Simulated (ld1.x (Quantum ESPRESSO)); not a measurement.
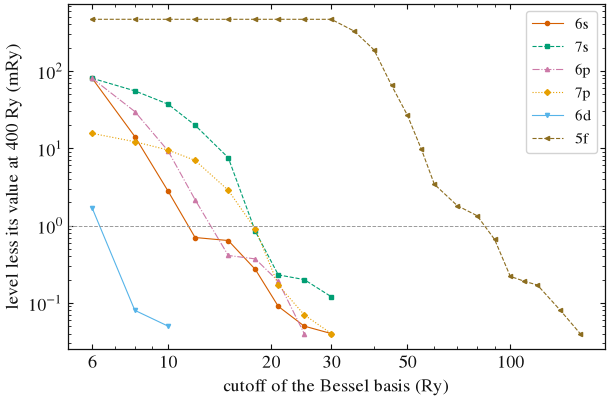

The pseudo-atom Hamiltonian at the reference potential is diagonalised in spherical Bessel functions (20 bohr box) up to the cutoff. Curves: distance of each valence level from its value at 400 Ry.

Fermium (Fm), ultrasoft, made with ld1.x (Quantum ESPRESSO) 7.5 (Wu–Cohen, scalar-relativistic). Core [Xe] 4f14 5d10, reference 5f12 6s2 6p6 6d0 7s2 7p0. Waves: 6s (bound): rcut 2.10, rcutus 2.25 bohr; 7s (bound): rcut 2.10, rcutus 2.25 bohr; 6p (bound): rcut 2.10, rcutus 2.45 bohr; 7p (bound, empty): rcut 2.10, rcutus 2.45 bohr; 6d (bound, empty): rcut 3.25, rcutus 3.70 bohr; 6d channel at 5.35 Ry: rcut 3.25, rcutus 3.70 bohr; 5f (bound): rcut 1.25, rcutus 1.50 bohr; 5f channel at 0.6 Ry: rcut 1.25, rcutus 1.50 bohr. Local part: all-electron potential smoothed inside 3.45 bohr (lloc = -1). Core correction: none. Augmentation charge: PSQ, inside the norm-conserving radii.

**Which occupied shell is the hardest?**

5f: its level needs 90 Ry to come within 1 mRy, against 18 Ry for 7s.

**What cutoffs are needed for 10 mRy and 1 mRy in the sum of levels?**

90 Ry and 140 Ry, on the ladder of cutoffs that was run.

**At which cutoff does each level come within 1 mRy for good?**

6s: 12 Ry; 7s: 18 Ry; 6p: 15 Ry; 7p: 18 Ry; 6d: 8 Ry; 5f: 90 Ry.

Timing: the calculation behind this took 1.3 s on one thread (processor not recorded).
